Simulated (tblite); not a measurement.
## Frequency calculation, with input and output: C$_{5}$H$_{7}$BF$_{3}$

The run: frequency calculation of C$_{5}$H$_{7}$BF$_{3}$, multiplicity 2, SMILES CB[C]=CCC(F)(F)F. Method and program: GFN2-xTB harmonic vibrations, gas phase (tblite 0.8.0).

It belongs to a series of runs on one base structure; here: H removed from sp2 C.

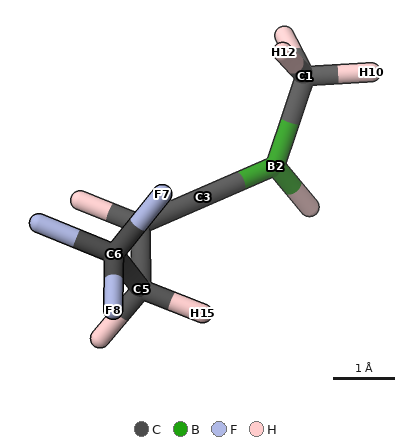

The structure (stick view, seen at a tilt; atoms are numbered from 1 in the order of the input).

**Input**
```
{"job": {"kind": "ir", "xc": "GFN2-xTB", "basis": "xTB"}, "charge": 0, "multiplicity": 2}
C      2.705267     0.076056     1.286106
B      2.151014     0.425686    -0.157874
C      0.714358     0.639552    -0.360458
C     -0.555969     0.814608    -0.533391
C     -1.471201    -0.122523    -1.293101
C     -2.492896    -0.727199    -0.347835
F     -1.929070    -1.446596     0.631050
F     -3.338655    -1.552624    -0.988324
F     -3.253121     0.203730     0.249032
H      3.525966    -0.635990     1.238753
H      3.103584     0.972075     1.762158
H      1.939602    -0.320197     1.947907
H      2.885418     0.531088    -1.067176
H     -1.070070     1.671977    -0.101815
H     -0.902904    -0.937002    -1.743450
H     -2.018923     0.416303    -2.070129
```

The first line tells a small driver script what to run in tblite; the rest is the geometry in Å.

Launched with:
```bash
OMP_NUM_THREADS=1 python <driver script> task.json out
```

**Log**
```
mode    cm-1     km/mol
  1      26.7      1.36
  2      38.3      0.88
  3      40.0      0.34
  4      85.7      2.15
  5     121.0      0.58
  6     142.7      1.63
  7     222.3      1.43
  8     308.5      1.41
  9     337.3      2.99
 10     404.7      6.43
 11     472.4      6.61
 12     473.7     10.19
 13     505.0      9.70
 14     566.1     22.44
 15     590.5     17.98
 16     720.9     17.72
 17     780.4     14.24
 18     818.9     65.73
 19     826.0     53.05
 20     883.6      8.20
 21     904.5     13.22
 22     976.0     27.71
 23    1019.0    147.13
 24    1042.7     95.48
 25    1050.5    242.70
 26    1147.0     85.74
 27    1170.9     93.43
 28    1178.7    199.23
 29    1229.5     54.51
 30    1280.0     25.85
 31    1371.9      8.76
 32    1425.3      8.76
 33    1483.0     11.62
 34    1486.1      6.68
 35    1839.1     34.67
 36    2595.7    112.47
 37    2942.5      3.27
 38    2978.3      5.44
 39    2998.9     24.90
 40    3014.4      5.95
 41    3030.6     27.89
 42    3041.1     27.15
```

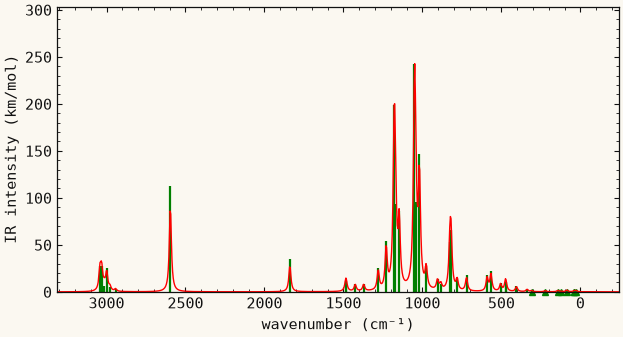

Harmonic infrared spectrum, unscaled: sticks (degenerate modes added up, dark ones marked on the axis) with a Lorentzian envelope of 16 cm⁻¹ full width, scaled to the tallest stick. 42 modes from 27 to 3041 cm⁻¹, none imaginary. The strongest line is at 1050 cm⁻¹ (243 km/mol).

**Key numbers**

| quantity | value |
| --- | --- |
| outcome | converged |
| total energy | −805.8265 eV |
| zero-point energy | 68.0050 kcal/mol |
| hardware | 1 CPU thread, shared host |
| peak memory | 0.18 GiB |

Timing: the GFN2-xTB harmonic vibrations run behind this (16 atoms in its input) took 0.37 s of wall time on one thread of Arm Neoverse V2. The machine was shared with other jobs, which can slow a run.
